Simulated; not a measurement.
## AlNH4OF2: molecular dynamics (part 1 of 3)

The run: molecular dynamics of AlNH4OF2. Method and program: RKS PBE-D4/def2-SVP.

It belongs to a series of runs on one base structure; here: dynamics from the highest image of the converged band.

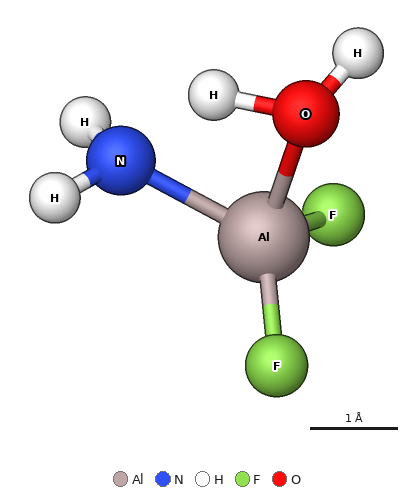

*The structure as given in the input (ball-and-stick view, seen at a tilt). Sticks mark near contacts.*

Bond lengths as drawn: Al–F 1.68 Å, Al–N 1.88 Å, Al–O 1.92 Å, H–N 1.03 Å and H–O 0.98 to 1.12 Å.

Input file:
```yaml
crystal:
  periodic: [false, false, false]
  atoms:
    - { symbol: Al, position_ang: [-0.022414, 0.212199, 0.198393] }
    - { symbol: "N", position_ang: [-0.01597, 0.076765, 2.077433] }
    - { symbol: H, position_ang: [-0.766967, -0.445245, 2.543677] }
    - { symbol: H, position_ang: [0.858678, -0.124819, 2.575922] }
    - { symbol: F, position_ang: [1.442531, -0.003594, -0.587983] }
    - { symbol: F, position_ang: [-1.436857, -0.309153, -0.545477] }
    - { symbol: O, position_ang: [-0.276561, 2.053161, 0.678836] }
    - { symbol: H, position_ang: [-1.126005, 2.492684, 0.487052] }
    - { symbol: H, position_ang: [-0.282632, 1.524503, 1.662047] }
basis:
  gaussian: { orbitals: def2-SVP }
hamiltonian:
  xc: pbe
  dispersion: d4
md:
  timestep: 0.5
  n_steps: 200
  ensemble: nve
  temperature: 100.0
  initial_velocities: maxwell_boltzmann
  seed: 6993
```

Command:
```bash
dft run input.yaml --threads 2 --pin off --max-ram 3072MiB --backend cpu --events-out ev --progress --plain --runs-dir out
```

What the program printed:
```
Engine: dft, x86_64-unknown-linux-gnu
Functional definition: PBE
  parameter kappa = 0.804
  parameter beta = 0.06672455060314922
  exchange = pbe_x(kappa = kappa, mu = beta*pi^2/3)
  correlation = pbe_c(beta = beta)
1036 factors; their error is unknown
mean field evaluation 1: about -15603.4528 eV, gradient 8.7e1 eV
mean field evaluation 2: about -15571.9018 eV, gradient 1.5e2 eV
mean field evaluation 4: about -15616.7115 eV, gradient 8.3e0 eV
mean field evaluation 8: about -15616.8309 eV, gradient 2.0e-1 eV
mean field evaluation 16: about -15616.7762 eV, gradient 1.1e-4 eV
mean field -15616.77617351 eV, -573.9059389454 hartree, gradient 3.1e-5 eV, S^2 0.000000; 0 other end points of the search recorded, 0 dependent functions left out
the calculation of the forces begins
reference -15616.77621485 eV, -573.9059404647 hartree; 25, 25 occupied and 69, 69 virtual orbitals, 1036 factors
md step     0: t =     0.00 fs  T =   100.0 K  F+E_penalty+E_count = -15616.92041962 eV  E_kin = 0.090482 eV  conserved = -15616.82993762 eV  (26 SCF iters)
these checks for a lower state are left out or cut short: starts, cluster_reference, orbital_swaps, neighbouring_geometries, increment
1036 factors; their error is unknown
mean field -15616.77437065 eV, -573.9058726915 hartree, gradient 7.1e-6 eV, S^2 0.000000; 0 other end points of the search recorded, 0 dependent functions left out
the calculation of the forces begins
reference -15616.77441198 eV, -573.9058742105 hartree; 25, 25 occupied and 69, 69 virtual orbitals, 1036 factors
md step     1: t =     0.50 fs  T =    98.1 K  F+E_penalty+E_count = -15616.91865723 eV  E_kin = 0.088757 eV  conserved = -15616.82990044 eV  (29 SCF iters)
[... from here on the SCF iterations and repeated set-up lines of each step are left out, up to the last step ...]
md step     2: t =     1.00 fs  T =    93.0 K  F+E_penalty+E_count = -15616.91391178 eV  E_kin = 0.084115 eV  conserved = -15616.82979720 eV  (30 SCF iters)
md step     3: t =     1.50 fs  T =    86.3 K  F+E_penalty+E_count = -15616.90778384 eV  E_kin = 0.078111 eV  conserved = -15616.82967286 eV  (29 SCF iters)
md step     4: t =     2.00 fs  T =    80.2 K  F+E_penalty+E_count = -15616.90218954 eV  E_kin = 0.072603 eV  conserved = -15616.82958696 eV  (29 SCF iters)
md step     5: t =     2.50 fs  T =    76.1 K  F+E_penalty+E_count = -15616.89845074 eV  E_kin = 0.068872 eV  conserved = -15616.82957884 eV  (29 SCF iters)
md step     6: t =     3.00 fs  T =    74.1 K  F+E_penalty+E_count = -15616.89670038 eV  E_kin = 0.067058 eV  conserved = -15616.82964197 eV  (30 SCF iters)
md step     7: t =     3.50 fs  T =    73.2 K  F+E_penalty+E_count = -15616.89597601 eV  E_kin = 0.066245 eV  conserved = -15616.82973051 eV  (29 SCF iters)
md step     8: t =     4.00 fs  T =    72.0 K  F+E_penalty+E_count = -15616.89491059 eV  E_kin = 0.065120 eV  conserved = -15616.82979077 eV  (29 SCF iters)
md step     9: t =     4.50 fs  T =    69.4 K  F+E_penalty+E_count = -15616.89255402 eV  E_kin = 0.062762 eV  conserved = -15616.82979229 eV  (29 SCF iters)
md step    10: t =     5.00 fs  T =    65.3 K  F+E_penalty+E_count = -15616.88885518 eV  E_kin = 0.059117 eV  conserved = -15616.82973843 eV  (29 SCF iters)
md step    11: t =     5.50 fs  T =    60.8 K  F+E_penalty+E_count = -15616.88462842 eV  E_kin = 0.054971 eV  conserved = -15616.82965730 eV  (30 SCF iters)
md step    12: t =     6.00 fs  T =    57.0 K  F+E_penalty+E_count = -15616.88112616 eV  E_kin = 0.051541 eV  conserved = -15616.82958527 eV  (30 SCF iters)
md step    13: t =     6.50 fs  T =    55.2 K  F+E_penalty+E_count = -15616.87946945 eV  E_kin = 0.049917 eV  conserved = -15616.82955260 eV  (30 SCF iters)
md step    14: t =     7.00 fs  T =    55.9 K  F+E_penalty+E_count = -15616.88016650 eV  E_kin = 0.050592 eV  conserved = -15616.82957444 eV  (30 SCF iters)
md step    15: t =     7.50 fs  T =    58.8 K  F+E_penalty+E_count = -15616.88287077 eV  E_kin = 0.053224 eV  conserved = -15616.82964664 eV  (31 SCF iters)
md step    16: t =     8.00 fs  T =    62.7 K  F+E_penalty+E_count = -15616.88645100 eV  E_kin = 0.056706 eV  conserved = -15616.82974536 eV  (30 SCF iters)
md step    17: t =     8.50 fs  T =    65.8 K  F+E_penalty+E_count = -15616.88937146 eV  E_kin = 0.059538 eV  conserved = -15616.82983312 eV  (28 SCF iters)
md step    18: t =     9.00 fs  T =    66.8 K  F+E_penalty+E_count = -15616.89028439 eV  E_kin = 0.060413 eV  conserved = -15616.82987119 eV  (30 SCF iters)
md step    19: t =     9.50 fs  T =    65.0 K  F+E_penalty+E_count = -15616.88862783 eV  E_kin = 0.058790 eV  conserved = -15616.82983821 eV  (30 SCF iters)
md step    20: t =    10.00 fs  T =    61.0 K  F+E_penalty+E_count = -15616.88494066 eV  E_kin = 0.055194 eV  conserved = -15616.82974635 eV  (30 SCF iters)
md step    21: t =    10.50 fs  T =    56.4 K  F+E_penalty+E_count = -15616.88065847 eV  E_kin = 0.051017 eV  conserved = -15616.82964155 eV  (30 SCF iters)
md step    22: t =    11.00 fs  T =    52.9 K  F+E_penalty+E_count = -15616.87740271 eV  E_kin = 0.047823 eV  conserved = -15616.82958015 eV  (30 SCF iters)
md step    23: t =    11.50 fs  T =    51.4 K  F+E_penalty+E_count = -15616.87612428 eV  E_kin = 0.046531 eV  conserved = -15616.82959350 eV  (30 SCF iters)
md step    24: t =    12.00 fs  T =    51.9 K  F+E_penalty+E_count = -15616.87663023 eV  E_kin = 0.046963 eV  conserved = -15616.82966728 eV  (29 SCF iters)
md step    25: t =    12.50 fs  T =    53.1 K  F+E_penalty+E_count = -15616.87779500 eV  E_kin = 0.048041 eV  conserved = -15616.82975353 eV  (30 SCF iters)
md step    26: t =    13.00 fs  T =    53.6 K  F+E_penalty+E_count = -15616.87828302 eV  E_kin = 0.048479 eV  conserved = -15616.82980377 eV  (30 SCF iters)
md step    27: t =    13.50 fs  T =    52.5 K  F+E_penalty+E_count = -15616.87729552 eV  E_kin = 0.047500 eV  conserved = -15616.82979541 eV  (30 SCF iters)
md step    28: t =    14.00 fs  T =    49.9 K  F+E_penalty+E_count = -15616.87493219 eV  E_kin = 0.045194 eV  conserved = -15616.82973776 eV  (30 SCF iters)
md step    29: t =    14.50 fs  T =    46.9 K  F+E_penalty+E_count = -15616.87206698 eV  E_kin = 0.042407 eV  conserved = -15616.82966004 eV  (30 SCF iters)
md step    30: t =    15.00 fs  T =    44.5 K  F+E_penalty+E_count = -15616.86990176 eV  E_kin = 0.040306 eV  conserved = -15616.82959565 eV  (30 SCF iters)
md step    31: t =    15.50 fs  T =    44.1 K  F+E_penalty+E_count = -15616.86944066 eV  E_kin = 0.039870 eV  conserved = -15616.82957024 eV  (30 SCF iters)
md step    32: t =    16.00 fs  T =    45.8 K  F+E_penalty+E_count = -15616.87107988 eV  E_kin = 0.041485 eV  conserved = -15616.82959498 eV  (31 SCF iters)
md step    33: t =    16.50 fs  T =    49.5 K  F+E_penalty+E_count = -15616.87442889 eV  E_kin = 0.044765 eV  conserved = -15616.82966355 eV  (31 SCF iters)
md step    34: t =    17.00 fs  T =    53.8 K  F+E_penalty+E_count = -15616.87841459 eV  E_kin = 0.048662 eV  conserved = -15616.82975234 eV  (31 SCF iters)
md step    35: t =    17.50 fs  T =    57.3 K  F+E_penalty+E_count = -15616.88165959 eV  E_kin = 0.051834 eV  conserved = -15616.82982609 eV  (31 SCF iters)
md step    36: t =    18.00 fs  T =    58.8 K  F+E_penalty+E_count = -15616.88303898 eV  E_kin = 0.053189 eV  conserved = -15616.82985006 eV  (28 SCF iters)
md step    37: t =    18.50 fs  T =    57.9 K  F+E_penalty+E_count = -15616.88221294 eV  E_kin = 0.052405 eV  conserved = -15616.82980806 eV  (30 SCF iters)
md step    38: t =    19.00 fs  T =    55.4 K  F+E_penalty+E_count = -15616.87985935 eV  E_kin = 0.050142 eV  conserved = -15616.82971689 eV  (31 SCF iters)
md step    39: t =    19.50 fs  T =    52.8 K  F+E_penalty+E_count = -15616.87740121 eV  E_kin = 0.047778 eV  conserved = -15616.82962314 eV  (30 SCF iters)
md step    40: t =    20.00 fs  T =    51.6 K  F+E_penalty+E_count = -15616.87628675 eV  E_kin = 0.046708 eV  conserved = -15616.82957855 eV  (30 SCF iters)
md step    41: t =    20.50 fs  T =    52.6 K  F+E_penalty+E_count = -15616.87720438 eV  E_kin = 0.047598 eV  conserved = -15616.82960674 eV  (30 SCF iters)
md step    42: t =    21.00 fs  T =    55.3 K  F+E_penalty+E_count = -15616.87972471 eV  E_kin = 0.050037 eV  conserved = -15616.82968801 eV  (30 SCF iters)
md step    43: t =    21.50 fs  T =    58.4 K  F+E_penalty+E_count = -15616.88259431 eV  E_kin = 0.052820 eV  conserved = -15616.82977473 eV  (30 SCF iters)
md step    44: t =    22.00 fs  T =    60.4 K  F+E_penalty+E_count = -15616.88445646 eV  E_kin = 0.054633 eV  conserved = -15616.82982309 eV  (31 SCF iters)
md step    45: t =    22.50 fs  T =    60.5 K  F+E_penalty+E_count = -15616.88452887 eV  E_kin = 0.054713 eV  conserved = -15616.82981582 eV  (31 SCF iters)
md step    46: t =    23.00 fs  T =    58.7 K  F+E_penalty+E_count = -15616.88288743 eV  E_kin = 0.053123 eV  conserved = -15616.82976443 eV  (30 SCF iters)
md step    47: t =    23.50 fs  T =    55.9 K  F+E_penalty+E_count = -15616.88030590 eV  E_kin = 0.050609 eV  conserved = -15616.82969688 eV  (30 SCF iters)
md step    48: t =    24.00 fs  T =    53.3 K  F+E_penalty+E_count = -15616.87782709 eV  E_kin = 0.048184 eV  conserved = -15616.82964298 eV  (30 SCF iters)
md step    49: t =    24.50 fs  T =    51.6 K  F+E_penalty+E_count = -15616.87629155 eV  E_kin = 0.046667 eV  conserved = -15616.82962428 eV  (30 SCF iters)
md step    50: t =    25.00 fs  T =    51.2 K  F+E_penalty+E_count = -15616.87599142 eV  E_kin = 0.046343 eV  conserved = -15616.82964889 eV  (30 SCF iters)
md step    51: t =    25.50 fs  T =    51.8 K  F+E_penalty+E_count = -15616.87654095 eV  E_kin = 0.046832 eV  conserved = -15616.82970926 eV  (30 SCF iters)
md step    52: t =    26.00 fs  T =    52.2 K  F+E_penalty+E_count = -15616.87700011 eV  E_kin = 0.047217 eV  conserved = -15616.82978273 eV  (31 SCF iters)
md step    53: t =    26.50 fs  T =    51.3 K  F+E_penalty+E_count = -15616.87623874 eV  E_kin = 0.046402 eV  conserved = -15616.82983653 eV  (30 SCF iters)
md step    54: t =    27.00 fs  T =    48.2 K  F+E_penalty+E_count = -15616.87345271 eV  E_kin = 0.043613 eV  conserved = -15616.82983941 eV  (29 SCF iters)
md step    55: t =    27.50 fs  T =    42.9 K  F+E_penalty+E_count = -15616.86864031 eV  E_kin = 0.038861 eV  conserved = -15616.82977899 eV  (28 SCF iters)
md step    56: t =    28.00 fs  T =    36.6 K  F+E_penalty+E_count = -15616.86277416 eV  E_kin = 0.033099 eV  conserved = -15616.82967524 eV  (29 SCF iters)
md step    57: t =    28.50 fs  T =    30.8 K  F+E_penalty+E_count = -15616.85747745 eV  E_kin = 0.027901 eV  conserved = -15616.82957639 eV  (29 SCF iters)
md step    58: t =    29.00 fs  T =    27.4 K  F+E_penalty+E_count = -15616.85428155 eV  E_kin = 0.024749 eV  conserved = -15616.82953268 eV  (24 SCF iters)
md step    59: t =    29.50 fs  T =    26.9 K  F+E_penalty+E_count = -15616.85386481 eV  E_kin = 0.024301 eV  conserved = -15616.82956373 eV  (23 SCF iters)
md step    60: t =    30.00 fs  T =    28.9 K  F+E_penalty+E_count = -15616.85575578 eV  E_kin = 0.026110 eV  conserved = -15616.82964605 eV  (30 SCF iters)
md step    61: t =    30.50 fs  T =    32.0 K  F+E_penalty+E_count = -15616.85868367 eV  E_kin = 0.028952 eV  conserved = -15616.82973150 eV  (31 SCF iters)
md step    62: t =    31.00 fs  T =    34.8 K  F+E_penalty+E_count = -15616.86130762 eV  E_kin = 0.031528 eV  conserved = -15616.82977936 eV  (30 SCF iters)
md step    63: t =    31.50 fs  T =    36.6 K  F+E_penalty+E_count = -15616.86284812 eV  E_kin = 0.033071 eV  conserved = -15616.82977678 eV  (30 SCF iters)
md step    64: t =    32.00 fs  T =    37.1 K  F+E_penalty+E_count = -15616.86330419 eV  E_kin = 0.033566 eV  conserved = -15616.82973786 eV  (28 SCF iters)
md step    65: t =    32.50 fs  T =    37.1 K  F+E_penalty+E_count = -15616.86325237 eV  E_kin = 0.033563 eV  conserved = -15616.82968973 eV  (28 SCF iters)
md step    66: t =    33.00 fs  T =    37.3 K  F+E_penalty+E_count = -15616.86342917 eV  E_kin = 0.033771 eV  conserved = -15616.82965825 eV  (29 SCF iters)
md step    67: t =    33.50 fs  T =    38.3 K  F+E_penalty+E_count = -15616.86432096 eV  E_kin = 0.034662 eV  conserved = -15616.82965918 eV  (30 SCF iters)
md step    68: t =    34.00 fs  T =    40.0 K  F+E_penalty+E_count = -15616.86590830 eV  E_kin = 0.036213 eV  conserved = -15616.82969490 eV  (30 SCF iters)
md step    69: t =    34.50 fs  T =    41.9 K  F+E_penalty+E_count = -15616.86762612 eV  E_kin = 0.037872 eV  conserved = -15616.82975419 eV  (30 SCF iters)
md step    70: t =    35.00 fs  T =    42.8 K  F+E_penalty+E_count = -15616.86854543 eV  E_kin = 0.038731 eV  conserved = -15616.82981422 eV  (30 SCF iters)
md step    71: t =    35.50 fs  T =    41.9 K  F+E_penalty+E_count = -15616.86773904 eV  E_kin = 0.037893 eV  conserved = -15616.82984637 eV  (30 SCF iters)
md step    72: t =    36.00 fs  T =    38.6 K  F+E_penalty+E_count = -15616.86473113 eV  E_kin = 0.034904 eV  conserved = -15616.82982737 eV  (30 SCF iters)
md step    73: t =    36.50 fs  T =    33.3 K  F+E_penalty+E_count = -15616.85984942 eV  E_kin = 0.030096 eV  conserved = -15616.82975390 eV  (30 SCF iters)
md step    74: t =    37.00 fs  T =    27.2 K  F+E_penalty+E_count = -15616.85425860 eV  E_kin = 0.024607 eV  conserved = -15616.82965175 eV  (30 SCF iters)
md step    75: t =    37.50 fs  T =    22.1 K  F+E_penalty+E_count = -15616.84955048 eV  E_kin = 0.019983 eV  conserved = -15616.82956772 eV  (27 SCF iters)
md step    76: t =    38.00 fs  T =    19.3 K  F+E_penalty+E_count = -15616.84702563 eV  E_kin = 0.017482 eV  conserved = -15616.82954334 eV  (22 SCF iters)
md step    77: t =    38.50 fs  T =    19.3 K  F+E_penalty+E_count = -15616.84706429 eV  E_kin = 0.017477 eV  conserved = -15616.82958759 eV  (22 SCF iters)
md step    78: t =    39.00 fs  T =    21.4 K  F+E_penalty+E_count = -15616.84899128 eV  E_kin = 0.019320 eV  conserved = -15616.82967085 eV  (31 SCF iters)
md step    79: t =    39.50 fs  T =    24.1 K  F+E_penalty+E_count = -15616.85152084 eV  E_kin = 0.021775 eV  conserved = -15616.82974617 eV  (32 SCF iters)
md step    80: t =    40.00 fs  T =    26.2 K  F+E_penalty+E_count = -15616.85347111 eV  E_kin = 0.023692 eV  conserved = -15616.82977865 eV  (30 SCF iters)
md step    81: t =    40.50 fs  T =    27.1 K  F+E_penalty+E_count = -15616.85430844 eV  E_kin = 0.024547 eV  conserved = -15616.82976144 eV  (31 SCF iters)
md step    82: t =    41.00 fs  T =    27.1 K  F+E_penalty+E_count = -15616.85427022 eV  E_kin = 0.024558 eV  conserved = -15616.82971229 eV  (30 SCF iters)
md step    83: t =    41.50 fs  T =    27.0 K  F+E_penalty+E_count = -15616.85410327 eV  E_kin = 0.024444 eV  conserved = -15616.82965974 eV  (30 SCF iters)
md step    84: t =    42.00 fs  T =    27.6 K  F+E_penalty+E_count = -15616.85462332 eV  E_kin = 0.024994 eV  conserved = -15616.82962910 eV  (30 SCF iters)
md step    85: t =    42.50 fs  T =    29.5 K  F+E_penalty+E_count = -15616.85631044 eV  E_kin = 0.026676 eV  conserved = -15616.82963477 eV  (30 SCF iters)
md step    86: t =    43.00 fs  T =    32.5 K  F+E_penalty+E_count = -15616.85907617 eV  E_kin = 0.029399 eV  conserved = -15616.82967701 eV  (29 SCF iters)
md step    87: t =    43.50 fs  T =    35.9 K  F+E_penalty+E_count = -15616.86225989 eV  E_kin = 0.032518 eV  conserved = -15616.82974177 eV  (30 SCF iters)
md step    88: t =    44.00 fs  T =    38.7 K  F+E_penalty+E_count = -15616.86485543 eV  E_kin = 0.035052 eV  conserved = -15616.82980356 eV  (29 SCF iters)
md step    89: t =    44.50 fs  T =    39.9 K  F+E_penalty+E_count = -15616.86591628 eV  E_kin = 0.036083 eV  conserved = -15616.82983279 eV  (30 SCF iters)
md step    90: t =    45.00 fs  T =    38.9 K  F+E_penalty+E_count = -15616.86501815 eV  E_kin = 0.035210 eV  conserved = -15616.82980812 eV  (30 SCF iters)
```

Run time: the PBE-D4/def2-SVP dynamics run behind this (9 atoms in its input) took 3.2 min of wall time on 2 threads of Intel Xeon 6975P-C (Granite Rapids), with a peak memory of 0.15 GiB. The host was shared, so the time is rough. The program was a development build.
